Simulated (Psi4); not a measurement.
## Single-point calculation, with input and output: CH6GaN (charge −1) (part 1 of 2)

- system: CH6GaN, charge −1, multiplicity 2
- method: B3LYP/def2-QZVP, UKS (Psi4 1.11)

The geometry is that of the parent species in another charge or spin state. The geometry comes from this level: PBE0-D4/def2-TZVP.

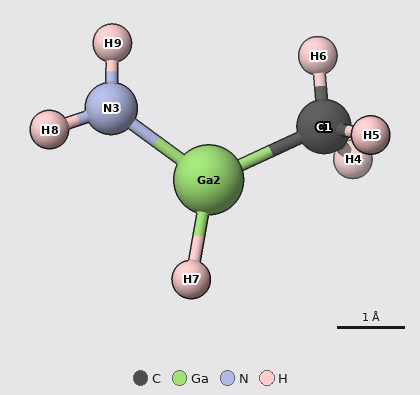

The structure (ball-and-stick view, seen at a tilt; atoms are numbered from 1 in the order of the input). Sticks mark near contacts. Bond lengths as drawn: C–Ga 1.96 Å, C–H 1.09 Å, Ga–H 1.57 Å, Ga–N 1.82 Å and H–N 1.01 Å.

The input (calc.in)
```
memory 1600 MB

molecule mol {
  -1 2
  C     -0.279100     0.944700    -1.124800
  Ga     0.513400    -0.531900    -0.104400
  N     -0.068200    -0.807600     1.596800
  H     -0.756000     0.568300    -2.033100
  H      0.493400     1.652200    -1.435600
  H     -1.026300     1.483500    -0.540100
  H      1.617900    -1.521300    -0.608700
  H      0.276500    -1.536600     2.197700
  H     -0.771600    -0.251300     2.052200
  symmetry c1
}

set basis def2-QZVP
set reference uks
set puream true
set scf_type df
set dft_radial_points 99
set dft_spherical_points 590
set maxiter 100

energy_value, wavefunction = energy("b3lyp", return_wfn=True)
```

Run on 1 thread of Intel Xeon (Sapphire Rapids), 16 GiB of memory available, shared host.

Launch command:
```bash
psi4 calc.in calc.out -n 1
```

Output
```
Psi4 1.11 release

   => Loading Basis Set <=

    Name: DEF2-QZVP
    Role: ORBITAL
    Keyword: BASIS

         ---------------------------------------------------------
                                   SCF
                              UKS Reference
                        1 Threads,   1525 MiB Core
         ---------------------------------------------------------

  ==> Geometry <==

    Molecular point group: c1
    Full point group: C1

    Geometry (in Angstrom), charge = -1, multiplicity = 2:

       Center              X                  Y                   Z               Mass
    ------------   -----------------  -----------------  -----------------  -----------------
         C           -0.585260901790     1.303560027710    -1.137636786754    12.000000000000
         GA           0.207239098210    -0.173039972290    -0.117236786754    68.925573500000
         N           -0.374360901790    -0.448739972290     1.583963213246    14.003074004430
         H           -1.062160901790     0.927160027710    -2.045936786754     1.007825032230
         H            0.187239098210     2.011060027710    -1.448436786754     1.007825032230
         H           -1.332460901790     1.842360027710    -0.552936786754     1.007825032230
         H            1.311739098210    -1.162439972290    -0.621536786754     1.007825032230
         H           -0.029660901790    -1.177739972290     2.184863213246     1.007825032230
         H           -1.077760901790     0.107560027710     2.039363213246     1.007825032230

  Running in c1 symmetry.

  Rotational constants: A =      0.57701  B =      0.18465  C =      0.14360 [cm^-1]
  Rotational constants: A =  17298.20868  B =   5535.57802  C =   4304.93918 [MHz]
  Nuclear repulsion =  188.630644528012226

  Charge       = -1
  Multiplicity = 2
  Electrons    = 51
  Nalpha       = 26
  Nbeta        = 25

  ==> Algorithm <==

  SCF Algorithm Type is DF.
  DIIS enabled.
  MOM disabled.
  Fractional occupation disabled.
  Guess Type is SAD.
  Energy threshold   = 1.00e-06
  Density threshold  = 1.00e-06
  Integral threshold = 1.00e-12

  ==> Primary Basis <==

  Basis Set: DEF2-QZVP
    Blend: DEF2-QZVP
    Number of shells: 119
    Number of basis functions: 369
    Number of Cartesian functions: 445
    Spherical Harmonics?: true
    Max angular momentum: 4

  ==> DFT Potential <==

   => LibXC <=

    Version 7.1.2

   => Composite Functional: B3LYP <=

    B3LYP Hyb-GGA Exchange-Correlation Functional

    Deriv               =              1
    GGA                 =           TRUE
    Meta                =          FALSE

    Exchange Hybrid     =           TRUE
    MP2 Hybrid          =          FALSE

   => Exchange Functionals <=

    0.0800   Slater exchange
    0.7200         Becke 88

   => Exact (HF) Exchange <=

    0.2000               HF

   => Correlation Functionals <=

    0.1900   Vosko, Wilk & Nusair (VWN5_RPA)
    0.8100   Lee, Yang & Parr

   => LibXC Density Thresholds  <==

    XC_HYB_GGA_XC_B3LYP:  1.00E-15

   => Molecular Quadrature <=

    Radial Scheme          =       TREUTLER
    Pruning Scheme         =           NONE
    Nuclear Scheme         =       TREUTLER

    Blocking Scheme        =         OCTREE
    BS radius alpha        =              1
    Pruning alpha          =              1
    Radial Points          =             99
    Spherical Points       =            590
    Total Points           =         501623
    Total Blocks           =           3575
    Max Points             =            256
    Max Functions          =            341
    Weights Tolerance      =       1.00E-15

   => Loading Basis Set <=

    Name: (DEF2-QZVP AUX)
    Role: JKFIT
    Keyword: DF_BASIS_SCF

  ==> Integral Setup <==

  DFHelper Memory: AOs need 0.520 GiB; user supplied 0.520 GiB.
  SCF_SUBTYPE=INCORE selected. In-core MEM_DF algorithm will be used.
  Using in-core AOs.

  ==> MemDFJK: Density-Fitted J/K Matrices <==

    J tasked:                   Yes
    K tasked:                   Yes
    wK tasked:                   No
    Memory [MiB]:               532
    Algorithm:                 Core
    Schwarz Cutoff:           1E-12
    Mask sparsity (%):       9.3815
    Fitting Condition:        1E-10

   => Auxiliary Basis Set <=

  Basis Set: (DEF2-QZVP AUX)
    Blend: DEF2-UNIVERSAL-JKFIT
    Number of shells: 146
    Number of basis functions: 526
    Number of Cartesian functions: 673
    Spherical Harmonics?: true
    Max angular momentum: 5

  Cached 16.7% of DFT collocation blocks in 0.560 [GiB].

  Minimum eigenvalue in the overlap matrix is 1.1690038709E-04.
  Reciprocal condition number of the overlap matrix is 1.2931379193E-05.
    Using symmetric orthogonalization.

  ==> Pre-Iterations <==

  SCF Guess: Superposition of Atomic Densities via on-the-fly atomic UHF (no occupation information).

   -------------------------
    Irrep   Nso     Nmo
   -------------------------
     A        369     369
   -------------------------
    Total     369     369
   -------------------------

  ==> Iterations <==

                           Total Energy        Delta E     RMS |[F,P]|

   @DF-UKS iter SAD: -2017.80555316283358   -2.01781e+03   0.00000e+00
   @DF-UKS iter   1: -2018.38373668055942   -5.78184e-01   1.11783e-02 ADIIS/DIIS
   @DF-UKS iter   2: -1952.38064474201815    6.60031e+01   2.89843e-02 ADIIS/DIIS
   @DF-UKS iter   3: -2020.28058933716693   -6.78999e+01   4.57814e-03 ADIIS/DIIS
   @DF-UKS iter   4: -2020.70404597212587   -4.23457e-01   3.37095e-03 ADIIS/DIIS
   @DF-UKS iter   5: -2021.24067765673635   -5.36632e-01   1.59143e-03 ADIIS/DIIS
   @DF-UKS iter   6: -2021.41771999134153   -1.77042e-01   7.01532e-04 ADIIS/DIIS
   @DF-UKS iter   7: -2021.45151884398183   -3.37989e-02   1.96769e-04 ADIIS/DIIS
   @DF-UKS iter   8: -2021.45466220856133   -3.14336e-03   9.81733e-05 DIIS
   @DF-UKS iter   9: -2021.45515147056130   -4.89262e-04   1.37058e-05 DIIS
   @DF-UKS iter  10: -2021.45517134189549   -1.98713e-05   4.22801e-06 DIIS
   @DF-UKS iter  11: -2021.45517310685523   -1.76496e-06   1.43016e-06 DIIS
   @DF-UKS iter  12: -2021.45517330596203   -1.99107e-07   7.85363e-07 DIIS
  Energy and wave function converged.

  ==> Post-Iterations <==

   Electrons on quadrature grid:
      Nalpha   =   25.9999983172 ; deviation = -1.683e-06
      Nbeta    =   24.9999999718 ; deviation = -2.818e-08
      Ntotal   =   50.9999982890 ; deviation = -1.711e-06

   @Spin Contamination Metric:   2.081057852E-03
   @S^2 Expected:                7.500000000E-01
   @S^2 Observed:                7.520810579E-01
   @S   Expected:                5.000000000E-01
   @S   Observed:                5.000000000E-01

    Orbital Energies [Eh]
    ---------------------

    Alpha Occupied:

       1A   -372.311402     2A    -45.673196     3A    -40.427382
       4A    -40.424134     5A    -40.423694     6A    -14.100254
       7A     -9.984180     8A     -5.258834     9A     -3.545894
      10A     -3.539709    11A     -3.539103    12A     -0.655986
      13A     -0.602464    14A     -0.598022    15A     -0.597455
      16A     -0.596663    17A     -0.585467    18A     -0.507436
      19A     -0.296725    20A     -0.260765    21A     -0.233433
      22A     -0.228611    23A     -0.143745    24A     -0.102074
      25A     -0.080612    26A      0.099772

    Alpha Virtual:

      27A      0.143620    28A      0.160297    29A      0.177846
      30A      0.210634    31A      0.215516    32A      0.223318
      33A      0.226741    34A      0.247472    35A      0.267643
      36A      0.268313    37A      0.284437    38A      0.301489
      39A      0.320196    40A      0.344875    41A      0.354238
      42A      0.394960    43A      0.398204    44A      0.407941
      45A      0.426384    46A      0.445230    47A      0.456438
      48A      0.472979    49A      0.485747    50A      0.487584
      51A      0.503001    52A      0.527484    53A      0.575510
      54A      0.592226    55A      0.598618    56A      0.611098
      57A      0.647344    58A      0.668870    59A      0.709142
      60A      0.712986    61A      0.726199    62A      0.752089
      63A      0.778623    64A      0.779524    65A      0.802644
      66A      0.809506    67A      0.843129    68A      0.850135
      69A      0.865687    70A      0.867226    71A      0.889117
      72A      0.916278    73A      0.925064    74A      0.944784
      75A      0.947113    76A      0.950739    77A      0.972854
      78A      0.973836    79A      0.981724    80A      0.991410
      81A      1.040332    82A      1.042281    83A      1.077533
      84A      1.086556    85A      1.109119    86A      1.122154
      87A      1.143802    88A      1.177359    89A      1.181228
      90A      1.188781    91A      1.224211    92A      1.226285
      93A      1.264171    94A      1.269480    95A      1.298963
      96A      1.307131    97A      1.336754    98A      1.354806
      99A      1.371641   100A      1.392576   101A      1.425967
     102A      1.433013   103A      1.493719   104A      1.529838
     105A      1.559437   106A      1.572138   107A      1.587131
     108A      1.631227   109A      1.646875   110A      1.716353
     111A      1.807198   112A      1.808772   113A      1.866084
     114A      1.899558   115A      1.910190   116A      1.932698
     117A      1.939149   118A      1.962584   119A      1.983339
     120A      2.048949   121A      2.062453   122A      2.075705
     123A      2.081097   124A      2.118058   125A      2.124105
     126A      2.156355   127A      2.171810   128A      2.173719
     129A      2.198681   130A      2.218878   131A      2.241109
     132A      2.246657   133A      2.273398   134A      2.279398
     135A      2.299599   136A      2.307658   137A      2.349732
     138A      2.351229   139A      2.374809   140A      2.380490
     141A      2.392911   142A      2.421529   143A      2.453967
     144A      2.476172   145A      2.486836   146A      2.501244
     147A      2.531258   148A      2.541055   149A      2.550144
     150A      2.618354   151A      2.648237   152A      2.698008
     153A      2.703277   154A      2.713772   155A      2.737953
     156A      2.761378   157A      2.761821   158A      2.773254
     159A      2.799125   160A      2.809154   161A      2.815763
     162A      2.846058   163A      2.856909   164A      2.870023
     165A      2.877496   166A      2.883934   167A      2.951202
     168A      2.990990   169A      3.017007   170A      3.035609
     171A      3.055641   172A      3.080667   173A      3.090547
     174A      3.095508   175A      3.116982   176A      3.130966
     177A      3.138435   178A      3.157453   179A      3.175628
     180A      3.234580   181A      3.271258   182A      3.298003
     183A      3.305039   184A      3.380212   185A      3.384014
     186A      3.420698   187A      3.440574   188A      3.459966
     189A      3.472627   190A      3.511499   191A      3.549196
     192A      3.599029   193A      3.678793   194A      3.708326
     195A      3.719016   196A      3.750792   197A      3.764824
     198A      3.837877   199A      3.842958   200A      3.921985
     201A      3.956740   202A      4.016502   203A      4.043680
     204A      4.104864   205A      4.202397   206A      4.241040
     207A      4.295644   208A      4.304315   209A      4.467125
     210A      4.609297   211A      4.675265   212A      4.680889
     213A      5.025713   214A      5.158780   215A      5.332852
     216A      5.382510   217A      5.424253   218A      5.564135
     219A      5.657103   220A      5.664809   221A      5.777186
     222A      5.834185   223A      5.912578   224A      5.938914
     225A      5.955044   226A      5.988312   227A      6.004719
     228A      6.014825   229A      6.056188   230A      6.075085
     231A      6.084704   232A      6.090420   233A      6.104906
     234A      6.114477   235A      6.143256   236A      6.183375
     237A      6.186003   238A      6.248356   239A      6.304599
     240A      6.326241   241A      6.347795   242A      6.352130
     243A      6.424571   244A      6.440557   245A      6.507162
     246A      6.510067   247A      6.528345   248A      6.624522
     249A      6.645533   250A      6.652150   251A      6.681635
     252A      6.690262   253A      6.709655   254A      6.722381
     255A      6.780278   256A      6.858333   257A      6.899686
     258A      6.929268   259A      6.964129   260A      6.983335
     261A      7.013763   262A      7.089187   263A      7.166027
     264A      7.189361   265A      7.208279   266A      7.244835
```

Run time: the Psi4 run behind this (9 atoms in its input) took 2.3 min of wall time on one thread of Intel Xeon Platinum 8488C (Sapphire Rapids). The machine was shared with other jobs.
